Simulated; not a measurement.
## Run report: AlPH6, single-point calculation

The run: single-point calculation of AlPH6, SMILES [AlH3-][PH3+]. Method and program: RKS wB97X-V/ANO-RCC-VTZP.

The geometry comes from this level: PBE0-D4/def2-TZVP.

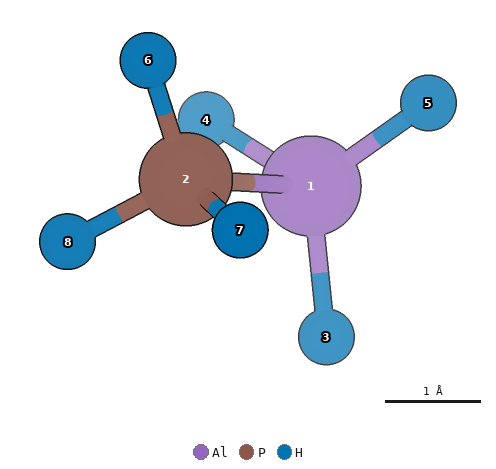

The structure as given in the input (ball-and-stick view, seen at a tilt; atoms are numbered from 1 in the order of the input). Sticks mark near contacts.

The input
```yaml
crystal:
  periodic: [true, true, true]
  atoms:
    - {symbol: Al, position_ang: [-0.472059, 0.166915, -1.354480]}
    - {symbol: P, position_ang: [0.371450, -0.137046, 0.994620]}
    - {symbol: H, position_ang: [0.029996, -1.240687, -1.920089]}
    - {symbol: H, position_ang: [-2.016434, 0.334663, -0.979965]}
    - {symbol: H, position_ang: [0.379780, 1.475822, -1.692949]}
    - {symbol: H, position_ang: [0.167186, 0.896877, 1.930472]}
    - {symbol: H, position_ang: [1.750255, -0.340237, 1.204815]}
    - {symbol: H, position_ang: [-0.118074, -1.213406, 1.761674]}
basis:
  gaussian: {orbitals: ANO-RCC-VTZP}
hamiltonian: {xc: {name: wB97X-V}}
```

Hardware: 4 threads of Arm Neoverse V1, 23 GiB of memory available, shared host.

Run as:
```bash
dft run in.yaml --threads 4 --pin off --events-out ev --progress --plain --max-ram 10444MiB
```

Output
```
Error: YAML parse error: error: line 2 column 3: crystal: missing field `lattice` (a structure is typed as `lattice` and `atoms`, a molecule's as `atoms` in Å alone, or read from a run's directory, `checkpoint`)
 --> <input>:2:3
  |
1 | crystal:
2 |   periodic: [true, true, true]
  |   ^ crystal: missing field `lattice` (a structure is typed as `lattice` and `atoms`, a molecule's as `atoms` in Å alone, or read from a run's directory, `checkpoint`)
3 |   atoms:
4 |     - {symbol: Al, position_ang: [-0.472059, 0.166915, -1.354480]}
  |
```

Outcome

```csv
quantity,value
outcome,refused by the program
```

Diagnosis

The input was spoiled on purpose: periodic. The program refused the input: “YAML parse error: error: line 2 column 3: crystal: missing field `lattice` (a structure is typed as `lattice` and `atoms`, a molecule's as `atoms` in Å alone, or read from a run's directory, `checkpoint`) --> <input>:2:3 | 1 | crystal: 2 | periodic: [true, true, true] | ^ crystal: missing field `lattice` (a structure …”

Time and hardware: the run behind this (8 atoms in its input) lasted 0.05 s of wall time on 4 threads of Arm Neoverse V1. The machine was shared with other jobs. The program was a development build.
